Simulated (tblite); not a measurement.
**C₄H₇FNSi: geometry relaxation (part 1 of 2)**

The run: geometry relaxation of C₄H₇FNSi, multiplicity 2. Method and program: GFN2-xTB geometry optimisation, gas phase (tblite 0.8.0).

It belongs to a series of runs on one base structure; here: H added to sp2 C.

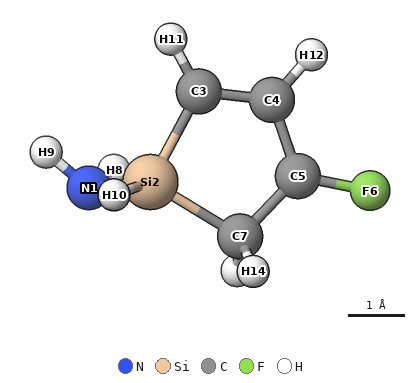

Fig. 1: The starting structure (ball-and-stick view, seen on its broad side; atoms are numbered from 1 in the order of the input). Bond lengths as drawn: C–C 1.34 to 1.51 Å, C–F 1.34 Å, C–H 1.08 to 1.10 Å, C–Si 1.85 to 1.91 Å, H–N 1.01 to 1.02 Å, H–Si 1.46 Å and N–Si 1.71 Å.

Input:
```
{"job": {"kind": "relax", "xc": "GFN2-xTB", "basis": "xTB"}, "charge": 0, "multiplicity": 2}
N      2.272600    -0.225500    -0.022800
Si     0.771200     0.018500    -0.806900
C     -0.126400     1.367400     0.088300
C     -1.262400     0.924300     0.651000
C     -1.538400    -0.493000     0.487300
F     -2.652500    -1.033800     1.007500
C     -0.548000    -1.282200    -0.338200
H      2.132100    -0.238400     0.990500
H      2.880800     0.565900    -0.202000
H      0.945900     0.262600    -2.237800
H      0.220700     2.386800     0.101900
H     -1.950500     1.534700     1.224900
H     -0.125200    -2.096500     0.268400
H     -1.020500    -1.691100    -1.234200
```

The first line tells a small driver script what to run in tblite; the rest is the geometry in Å.

Machine: 1 CPU thread, shared host.

Run as:
```bash
OMP_NUM_THREADS=1 python <driver script> task.json out
```

Log:
```
step      E/eV     max force
  0    -583.34329    2.999
  1    -583.49156    0.812
  2    -583.52125    0.529
  3    -583.56245    0.497
  4    -583.58481    0.547
  5    -583.62314    0.343
  6    -583.64020    0.324
  7    -583.65450    0.281
  8    -583.66581    0.325
  9    -583.67582    0.253
 10    -583.68350    0.253
 11    -583.69105    0.249
 12    -583.70041    0.246
 13    -583.71149    0.294
 14    -583.72086    0.296
 15    -583.72617    0.160
 16    -583.72909    0.155
 17    -583.73183    0.158
 18    -583.73477    0.179
 19    -583.73750    0.163
 20    -583.74013    0.165
 21    -583.74322    0.196
 22    -583.74700    0.201
 23    -583.75055    0.173
 24    -583.75270    0.098
 25    -583.75390    0.104
 26    -583.75517    0.100
 27    -583.75667    0.123
 28    -583.75783    0.099
 29    -583.75845    0.054
 30    -583.75883    0.056
 31    -583.75919    0.072
 32    -583.75951    0.063
 33    -583.75969    0.034
 34    -583.75978    0.029
 35    -583.75987    0.025
 36    -583.75998    0.033
 37    -583.76008    0.028
 38    -583.76018    0.025
 39    -583.76031    0.028
 40    -583.76050    0.037
 41    -583.76072    0.042
 42    -583.76087    0.027
 43    -583.76097    0.024
 44    -583.76106    0.024
 45    -583.76119    0.037
 46    -583.76135    0.039
 47    -583.76149    0.029
 48    -583.76158    0.027
 49    -583.76167    0.027
 50    -583.76180    0.038
 51    -583.76197    0.040
 52    -583.76214    0.029
 53    -583.76227    0.028
 54    -583.76237    0.028
 55    -583.76247    0.031
 56    -583.76255    0.022
 57    -583.76261    0.021
 58    -583.76266    0.017
 59    -583.76272    0.023
 60    -583.76280    0.029
 61    -583.76288    0.022
 62    -583.76295    0.023
 63    -583.76300    0.022
 64    -583.76306    0.025
 65    -583.76317    0.036
 66    -583.76329    0.035
 67    -583.76338    0.021
 68    -583.76343    0.016
 69    -583.76346    0.013
 70    -583.76350    0.019
 71    -583.76354    0.017
 72    -583.76357    0.014
 73    -583.76359    0.014
 74    -583.76361    0.013
 75    -583.76363    0.012
 76    -583.76365    0.008
```

Trajectory as extended XYZ (Å, eV, eV/Å), 34 of the 77 frames kept, from step=0 to step=76:
```
14
Properties=species:S:1:pos:R:3:forces:R:3 step=0 energy=-583.34329
N     2.2726   -0.2255   -0.0228    0.7100   0.1740   0.7240
Si    0.7712    0.0185   -0.8069   -0.6790   0.0310  -0.5540
C    -0.1264    1.3674    0.0883    0.6920   0.6310  -0.7210
C    -1.2624    0.9243    0.6510   -1.6800  -2.4280   0.5280
C    -1.5384   -0.4930    0.4873    1.1760   2.2780  -0.4110
F    -2.6525   -1.0338    1.0075    0.1580  -0.1390  -0.1060
C    -0.5480   -1.2822   -0.3382   -0.4010   0.2710   0.6530
H     2.1321   -0.2384    0.9905    0.2890  -0.2400  -0.2870
H     2.8808    0.5659   -0.2020    0.2420  -0.2910  -0.0080
H     0.9459    0.2626   -2.2378    0.0870  -0.1610  -0.0060
H     0.2207    2.3868    0.1019   -0.3180   0.1200   0.2480
H    -1.9505    1.5347    1.2249    0.0510  -0.1330  -0.0340
H    -0.1252   -2.0965    0.2684   -0.2820   0.0570  -0.3220
H    -1.0205   -1.6911   -1.2342   -0.0460  -0.1700   0.2960
14
Properties=species:S:1:pos:R:3:forces:R:3 step=2 energy=-583.52125
N     2.2836   -0.2229   -0.0126   -0.0490   0.0450  -0.0670
Si    0.7609    0.0187   -0.8174    0.0750   0.0120  -0.0220
C    -0.1257    1.3728    0.0758   -0.2830   0.1320  -0.1910
C    -1.2857    0.8860    0.6584    0.0550   0.3430   0.0760
C    -1.5210   -0.4552    0.4789   -0.0980  -0.1810  -0.1460
F    -2.6399   -1.0337    1.0008    0.4690   0.0650  -0.2350
C    -0.5574   -1.2731   -0.3242   -0.0630   0.2200   0.0690
H     2.1402   -0.2452    0.9887    0.2370  -0.1870   0.1050
H     2.8902    0.5604   -0.2023    0.3240  -0.1200   0.0030
H     0.9486    0.2577   -2.2397    0.0940  -0.1610  -0.1340
H     0.2119    2.3947    0.1097   -0.3650   0.0730   0.2450
H    -1.9501    1.5290    1.2242   -0.0300  -0.2470  -0.0010
H    -0.1337   -2.0950    0.2610   -0.2620   0.0450  -0.0880
H    -1.0223   -1.6948   -1.2235   -0.1040  -0.0400   0.3860
14
Properties=species:S:1:pos:R:3:forces:R:3 step=5 energy=-583.62314
N     2.2849   -0.2104   -0.0118    0.0260   0.0520   0.0190
Si    0.7663    0.0343   -0.8237    0.1270   0.2590  -0.0360
C    -0.1647    1.3977    0.0326    0.1710   0.2760  -0.0720
C    -1.2848    0.9000    0.6601   -0.2270   0.0460  -0.0720
C    -1.5111   -0.4315    0.4534   -0.0250  -0.1200   0.1320
F    -2.5886   -1.0427    0.9736   -0.2630  -0.1770   0.1300
C    -0.5544   -1.2422   -0.3179    0.1970  -0.1120  -0.1880
H     2.1878   -0.2823    0.9957    0.1340  -0.1170  -0.1130
H     2.9479    0.5293   -0.2012    0.0940  -0.1920  -0.0030
H     0.9674    0.2240   -2.2611    0.0680  -0.1480   0.0680
H     0.1448    2.4184    0.1543   -0.1150   0.1630   0.0040
H    -1.9681    1.4968    1.2367   -0.0910   0.0770   0.1280
H    -0.1796   -2.0876    0.2518    0.0890  -0.0130   0.2810
H    -1.0483   -1.7043   -1.1646   -0.1860   0.0050  -0.2770
14
Properties=species:S:1:pos:R:3:forces:R:3 step=7 energy=-583.65450
N     2.2861   -0.2022   -0.0114    0.0360  -0.0410  -0.0580
Si    0.7758    0.0575   -0.8260   -0.0510   0.0970   0.0160
C    -0.1763    1.4218    0.0123   -0.1710   0.0090   0.2000
C    -1.2928    0.9097    0.6524   -0.1850  -0.1160  -0.0920
C    -1.5069   -0.4278    0.4503   -0.0380  -0.1290   0.1000
F    -2.5846   -1.0586    0.9709    0.0240   0.0260   0.0170
C    -0.5416   -1.2373   -0.3277   -0.1660  -0.0560   0.0520
H     2.2168   -0.3060    0.9918    0.0530  -0.1090  -0.0150
H     2.9796    0.5040   -0.2012    0.1360  -0.0830  -0.0470
H     0.9803    0.2000   -2.2670    0.0800  -0.0890   0.0600
H     0.1089    2.4406    0.1736    0.0100   0.2670  -0.0860
H    -1.9824    1.4887    1.2506    0.0690   0.0360  -0.0370
H    -0.1934   -2.0839    0.2652    0.1710   0.0990   0.1250
H    -1.0701   -1.7069   -1.1560    0.0350   0.0890  -0.2350
14
Properties=species:S:1:pos:R:3:forces:R:3 step=9 energy=-583.67582
N     2.2891   -0.1994   -0.0148   -0.0090  -0.0380  -0.0700
Si    0.7774    0.0793   -0.8236   -0.1620  -0.0640   0.1470
C    -0.1910    1.4411    0.0134   -0.1610  -0.0730   0.1810
C    -1.3109    0.9097    0.6414    0.0110  -0.0570   0.0040
C    -1.5068   -0.4351    0.4555   -0.0600   0.0390  -0.0260
F    -2.5857   -1.0690    0.9732    0.0810   0.0530   0.0110
C    -0.5422   -1.2394   -0.3328   -0.1290   0.0860   0.1090
H     2.2384   -0.3286    0.9862    0.0160  -0.0910  -0.0290
H     3.0078    0.4810   -0.2046    0.0900  -0.0690  -0.0630
H     0.9942    0.1788   -2.2659    0.0670  -0.0340   0.0590
H     0.0858    2.4693    0.1781   -0.0800   0.0130  -0.1120
H    -1.9877    1.4873    1.2572    0.0160  -0.0150  -0.0960
H    -0.1888   -2.0740    0.2829    0.1090   0.1450  -0.1170
H    -1.0804   -1.7014   -1.1684    0.2130   0.1040   0.0030
14
Properties=species:S:1:pos:R:3:forces:R:3 step=12 energy=-583.70041
N     2.2907   -0.2011   -0.0263   -0.0190  -0.0140   0.0200
Si    0.7631    0.0958   -0.8037    0.1510   0.0220  -0.0130
C    -0.2152    1.4543    0.0332    0.1940  -0.0120  -0.1300
C    -1.3333    0.9062    0.6370    0.0190   0.1120   0.1520
C    -1.5178   -0.4382    0.4579   -0.0740   0.0850  -0.0370
F    -2.5835   -1.0756    0.9818   -0.1170  -0.0520   0.0970
C    -0.5523   -1.2279   -0.3271    0.1920   0.1300  -0.0480
H     2.2630   -0.3648    0.9719    0.0150  -0.0550  -0.0930
H     3.0446    0.4439   -0.2180   -0.1000  -0.1200  -0.0710
H     1.0167    0.1522   -2.2499   -0.0160   0.0200   0.1660
H     0.0479    2.4960    0.1654   -0.1640  -0.1750  -0.0560
H    -1.9967    1.4862    1.2528   -0.2290   0.0510   0.0400
H    -0.1672   -2.0458    0.2858    0.0130  -0.0040  -0.1050
H    -1.0607   -1.6817   -1.1831    0.1370   0.0130   0.0790
14
Properties=species:S:1:pos:R:3:forces:R:3 step=14 energy=-583.72086
N     2.2907   -0.2050   -0.0367    0.0690  -0.0860   0.0700
Si    0.7605    0.1119   -0.7846    0.2490   0.1200  -0.1070
C    -0.2306    1.4610    0.0430    0.0810  -0.0020  -0.1140
C    -1.3493    0.9114    0.6448   -0.0730   0.0640   0.0920
C    -1.5345   -0.4313    0.4554    0.0200  -0.0100   0.0570
F    -2.5847   -1.0839    0.9954   -0.0600  -0.0060   0.0290
C    -0.5491   -1.2028   -0.3220    0.1310   0.0240  -0.0230
H     2.2888   -0.4060    0.9523    0.0070  -0.0510   0.0020
H     3.0741    0.3983   -0.2378   -0.1210  -0.0620  -0.0920
H     1.0377    0.1285   -2.2221   -0.0410   0.0870   0.0410
H    -0.0042    2.5090    0.1493   -0.0520  -0.0230  -0.0190
H    -2.0249    1.4876    1.2506   -0.2000   0.0760   0.0460
H    -0.1471   -2.0177    0.2763   -0.0140  -0.0990   0.0470
H    -1.0280   -1.6614   -1.1861    0.0030  -0.0320  -0.0300
14
Properties=species:S:1:pos:R:3:forces:R:3 step=16 energy=-583.72909
N     2.2944   -0.2114   -0.0380    0.0530  -0.1210   0.0180
Si    0.7708    0.1257   -0.7804    0.0150   0.0250   0.0250
C    -0.2377    1.4651    0.0411   -0.1080   0.0030   0.0350
C    -1.3585    0.9170    0.6508   -0.0400  -0.0140  -0.0140
C    -1.5390   -0.4275    0.4568    0.0810  -0.0170   0.0700
F    -2.5859   -1.0883    1.0011    0.0490   0.0440  -0.0390
C    -0.5412   -1.1906   -0.3208    0.0070  -0.0310   0.0410
H     2.3027   -0.4284    0.9453    0.0110  -0.0460   0.0760
H     3.0843    0.3745   -0.2513   -0.0180  -0.0010  -0.0740
H     1.0459    0.1217   -2.2111   -0.0110   0.1230  -0.0930
H    -0.0319    2.5158    0.1434    0.0150   0.0510  -0.0300
H    -2.0476    1.4906    1.2523   -0.0480   0.0170  -0.0500
H    -0.1415   -2.0102    0.2751   -0.0170  -0.0480   0.0480
H    -1.0154   -1.6544   -1.1865    0.0120   0.0140  -0.0130
14
Properties=species:S:1:pos:R:3:forces:R:3 step=18 energy=-583.73477
N     2.3007   -0.2256   -0.0369   -0.0350  -0.0680  -0.0450
Si    0.7796    0.1359   -0.7763   -0.1350  -0.0750   0.0900
C    -0.2473    1.4685    0.0417   -0.0590   0.0350   0.0510
C    -1.3680    0.9201    0.6545    0.0260  -0.0160  -0.0690
C    -1.5350   -0.4271    0.4639    0.0590  -0.0040   0.0180
F    -2.5846   -1.0878    1.0023    0.0550   0.0050  -0.0340
C    -0.5341   -1.1862   -0.3174   -0.0200  -0.0370   0.0560
H     2.3113   -0.4449    0.9467    0.0410  -0.0060   0.0250
H     3.0865    0.3599   -0.2656    0.0240  -0.0230   0.0050
H     1.0489    0.1297   -2.2109   -0.0080   0.1350  -0.0380
H    -0.0468    2.5219    0.1365    0.0060   0.0310  -0.0290
H    -2.0665    1.4946    1.2490    0.0300  -0.0420  -0.0980
H    -0.1392   -2.0106    0.2784   -0.0150   0.0030   0.0070
H    -1.0063   -1.6489   -1.1881    0.0320   0.0610   0.0600
14
Properties=species:S:1:pos:R:3:forces:R:3 step=21 energy=-583.74322
N     2.3040   -0.2564   -0.0409   -0.0600   0.0560  -0.0170
Si    0.7777    0.1388   -0.7611    0.0290   0.0100  -0.0340
C    -0.2588    1.4741    0.0491    0.1480   0.0300  -0.0750
C    -1.3785    0.9223    0.6536    0.0320   0.0180  -0.0520
C    -1.5248   -0.4282    0.4774   -0.0490   0.0010  -0.0310
F    -2.5794   -1.0860    1.0027   -0.0250  -0.0790   0.0280
C    -0.5253   -1.1845   -0.3030    0.0290  -0.0080   0.0230
H     2.3252   -0.4652    0.9483    0.0460   0.0270  -0.1100
H     3.0835    0.3358   -0.2853   -0.0170  -0.0980   0.0730
H     1.0481    0.1669   -2.2067   -0.0520   0.1010   0.1600
H    -0.0631    2.5308    0.1176   -0.0310   0.0180   0.0060
H    -2.0910    1.4973    1.2281    0.0020  -0.0370  -0.0510
H    -0.1334   -2.0139    0.2833    0.0070  -0.0460   0.0410
H    -0.9847   -1.6322   -1.1852   -0.0590   0.0070   0.0380
14
Properties=species:S:1:pos:R:3:forces:R:3 step=23 energy=-583.75055
N     2.3011   -0.2796   -0.0480    0.0270   0.0770   0.0320
Si    0.7750    0.1437   -0.7469    0.1380   0.0900  -0.0540
C    -0.2628    1.4847    0.0497    0.0740  -0.0260  -0.0510
C    -1.3850    0.9260    0.6444   -0.0090  -0.0040  -0.0060
C    -1.5189   -0.4281    0.4863   -0.0670  -0.0030  -0.0400
F    -2.5733   -1.0930    1.0041   -0.0180  -0.0300   0.0450
C    -0.5155   -1.1828   -0.2867    0.0190   0.0020  -0.0080
H     2.3475   -0.4865    0.9397   -0.0350  -0.0220  -0.0580
H     3.0869    0.2999   -0.2972    0.0250  -0.0480  -0.0060
H     1.0452    0.2087   -2.1899   -0.0580   0.0610   0.1260
H    -0.0869    2.5458    0.1025   -0.0110  -0.0010   0.0080
H    -2.1138    1.4937    1.2033   -0.0070   0.0190  -0.0240
H    -0.1290   -2.0185    0.2924    0.0160  -0.0500   0.0470
H    -0.9714   -1.6144   -1.1761   -0.0950  -0.0670  -0.0110
14
Properties=species:S:1:pos:R:3:forces:R:3 step=25 energy=-583.75390
N     2.3015   -0.2852   -0.0500    0.0530   0.0410   0.0130
Si    0.7796    0.1514   -0.7418    0.0150   0.0110   0.0470
C    -0.2637    1.4903    0.0465   -0.0440  -0.0260   0.0290
C    -1.3880    0.9279    0.6383   -0.0160  -0.0220  -0.0020
C    -1.5186   -0.4276    0.4873   -0.0120  -0.0090  -0.0350
F    -2.5700   -1.0988    1.0065    0.0160   0.0240   0.0280
C    -0.5096   -1.1818   -0.2806   -0.0120  -0.0080  -0.0250
H     2.3581   -0.4995    0.9334   -0.0610  -0.0470   0.0280
H     3.0941    0.2795   -0.3029    0.0910   0.0120  -0.0490
H     1.0421    0.2292   -2.1777   -0.0250   0.0550  -0.0110
H    -0.1012    2.5543    0.0981    0.0110  -0.0280  -0.0040
H    -2.1248    1.4920    1.1913    0.0150   0.0380  -0.0330
H    -0.1280   -2.0221    0.2996    0.0030   0.0200  -0.0020
H    -0.9722   -1.6101   -1.1703   -0.0340  -0.0620   0.0140
14
Properties=species:S:1:pos:R:3:forces:R:3 step=28 energy=-583.75783
N     2.3100   -0.2849   -0.0501    0.0040   0.0110  -0.0070
Si    0.7867    0.1601   -0.7294   -0.0680  -0.0720   0.0090
C    -0.2692    1.4927    0.0479   -0.0180   0.0020   0.0320
C    -1.3952    0.9272    0.6318   -0.0170   0.0140  -0.0110
C    -1.5206   -0.4287    0.4841    0.0230   0.0060   0.0260
F    -2.5651   -1.1016    1.0145    0.0050   0.0090   0.0060
C    -0.5052   -1.1817   -0.2775   -0.0290  -0.0060  -0.0150
H     2.3609   -0.5211    0.9288    0.0190   0.0000  -0.0020
H     3.1151    0.2569   -0.3161    0.0390  -0.0130   0.0300
H     1.0343    0.2625   -2.1643    0.0020   0.0350  -0.0580
H    -0.1154    2.5583    0.0915    0.0130  -0.0300   0.0090
H    -2.1360    1.4968    1.1722   -0.0170   0.0180  -0.0070
H    -0.1251   -2.0220    0.3068   -0.0060   0.0580  -0.0240
H    -0.9760   -1.6149   -1.1624    0.0490  -0.0320   0.0130
14
Properties=species:S:1:pos:R:3:forces:R:3 step=30 energy=-583.75883
N     2.3119   -0.2854   -0.0510   -0.0010   0.0080   0.0030
Si    0.7853    0.1581   -0.7254    0.0060   0.0010  -0.0550
C    -0.2706    1.4918    0.0512    0.0230  -0.0130  -0.0090
C    -1.3984    0.9274    0.6300   -0.0150   0.0190  -0.0010
C    -1.5206   -0.4290    0.4851   -0.0100   0.0100   0.0270
F    -2.5639   -1.1013    1.0177   -0.0110  -0.0090   0.0080
C    -0.5059   -1.1819   -0.2764   -0.0090   0.0100  -0.0020
H     2.3616   -0.5267    0.9274    0.0340   0.0120  -0.0280
H     3.1218    0.2502   -0.3187   -0.0130  -0.0300   0.0450
H     1.0314    0.2760   -2.1622   -0.0060   0.0160  -0.0120
H    -0.1173    2.5571    0.0884    0.0120  -0.0070   0.0190
H    -2.1402    1.4998    1.1652   -0.0340   0.0090   0.0090
H    -0.1232   -2.0191    0.3071    0.0060   0.0110   0.0140
H    -0.9726   -1.6176   -1.1605    0.0180  -0.0360  -0.0190
14
Properties=species:S:1:pos:R:3:forces:R:3 step=32 energy=-583.75951
N     2.3116   -0.2840   -0.0514    0.0050  -0.0030   0.0040
Si    0.7842    0.1555   -0.7280    0.0290   0.0450  -0.0340
C    -0.2696    1.4899    0.0521    0.0060  -0.0120  -0.0130
C    -1.4002    0.9288    0.6288    0.0000  -0.0030   0.0090
C    -1.5208   -0.4284    0.4871   -0.0290   0.0020  -0.0130
F    -2.5641   -1.1013    1.0193   -0.0090  -0.0040   0.0080
C    -0.5077   -1.1821   -0.2770    0.0060   0.0090   0.0070
H     2.3634   -0.5267    0.9262    0.0090   0.0000  -0.0150
H     3.1249    0.2479   -0.3153   -0.0220  -0.0140   0.0130
H     1.0291    0.2832   -2.1645   -0.0050   0.0030  -0.0020
H    -0.1149    2.5547    0.0897    0.0160   0.0030   0.0150
H    -2.1430    1.5019    1.1632   -0.0130  -0.0010  -0.0010
H    -0.1229   -2.0167    0.3079    0.0140  -0.0070   0.0300
H    -0.9708   -1.6233   -1.1604   -0.0060  -0.0170  -0.0090
14
Properties=species:S:1:pos:R:3:forces:R:3 step=35 energy=-583.75987
N     2.3116   -0.2830   -0.0515   -0.0060  -0.0100  -0.0080
Si    0.7856    0.1576   -0.7310   -0.0170  -0.0080   0.0130
C    -0.2695    1.4890    0.0513   -0.0110   0.0100   0.0060
C    -1.4011    0.9290    0.6283    0.0020  -0.0060  -0.0040
C    -1.5228   -0.4281    0.4856   -0.0020  -0.0030  -0.0190
F    -2.5644   -1.1018    1.0209    0.0000   0.0030  -0.0030
C    -0.5078   -1.1820   -0.2773    0.0050   0.0000   0.0020
H     2.3647   -0.5278    0.9251   -0.0100  -0.0090   0.0020
H     3.1270    0.2457   -0.3130   -0.0030   0.0060  -0.0090
H     1.0273    0.2881   -2.1670    0.0040   0.0000  -0.0120
H    -0.1124    2.5536    0.0928    0.0110  -0.0030   0.0120
H    -2.1450    1.5027    1.1615    0.0060  -0.0080  -0.0060
H    -0.1224   -2.0152    0.3114    0.0070   0.0220   0.0090
H    -0.9715   -1.6283   -1.1593    0.0150   0.0040   0.0180
14
Properties=species:S:1:pos:R:3:forces:R:3 step=37 energy=-583.76008
N     2.3109   -0.2845   -0.0526   -0.0040  -0.0020  -0.0060
Si    0.7853    0.1592   -0.7318   -0.0130  -0.0230   0.0080
C    -0.2705    1.4891    0.0518    0.0050   0.0070   0.0010
C    -1.4019    0.9284    0.6283   -0.0050   0.0080  -0.0190
C    -1.5253   -0.4282    0.4829    0.0160   0.0040   0.0070
F    -2.5651   -1.1018    1.0219    0.0030   0.0010  -0.0160
C    -0.5071   -1.1814   -0.2765    0.0030   0.0000  -0.0020
H     2.3648   -0.5299    0.9240   -0.0170  -0.0090  -0.0040
H     3.1268    0.2441   -0.3130   -0.0040   0.0060  -0.0130
H     1.0267    0.2913   -2.1687    0.0010  -0.0030   0.0080
H    -0.1099    2.5530    0.0950   -0.0010   0.0010   0.0160
H    -2.1465    1.5025    1.1595    0.0000  -0.0050   0.0050
H    -0.1200   -2.0120    0.3149    0.0030   0.0210   0.0060
H    -0.9690   -1.6302   -1.1577    0.0150  -0.0070   0.0080
```

Run time: the GFN2-xTB geometry optimisation behind this (14 atoms in its input) took 0.35 s of wall time on one thread of Arm Neoverse V2, with a peak memory of 0.18 GiB. The machine was shared with other jobs, which can slow a run.
